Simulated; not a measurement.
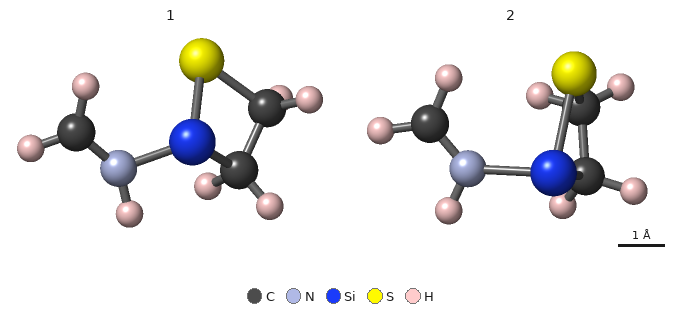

Two geometries of C$_{3}$H$_{7}$NSSi, drawn at one scale. One is the start of a relaxation, the other its converged end. Style: ball-and-stick. Shown at a tilt.

Theory: RKS B3LYP-D4/def2-SVP. Set-up: no spin polarisation; force threshold 0.02 eV/Å; at most 50 steps.

Question: Which one is relaxed?

Answer: Structure 2 is the relaxed one. The run was meant to prepare an end point of a later path (hydrogen shift) calculation, from a guessed geometry; whether the relaxed structure still is that end point isn't judged here. Over 19 accepted moves (20 points after the start) the energy falls by 205.8 kJ/mol. Largest force component: 3.9 eV/Å at the start, 0.011 eV/Å at the end. The line search rejected the trial step at point 18 of the run, counted from 0. The largest move after the best rigid fit is that of an H atom, 1.84 Å. Largest moves by element: H 1.84 Å, S 1.50 Å, Si 0.99 Å, C 0.65 Å, N 0.21 Å. Near-neighbour distances that change, for instance: C–Si 2.605 → 2.956 Å, N–Si 1.708 → 1.962 Å, C–Si 1.815 → 1.959 Å, S–Si 2.114 → 2.247 Å. Bond angles that change, for instance: C–N–H 142.9° → 115.0°, N–Si–C 114.9° → 93.7°, Si–N–H 96.1° → 113.7°. Among other motions, torsion angles change about C–C by about 55°, C–Si by about 55°, C–S by about 45°. The run took 2.8 min on 2 threads of Arm Neoverse N1, with other jobs on the host, peak memory 0.32 GiB.
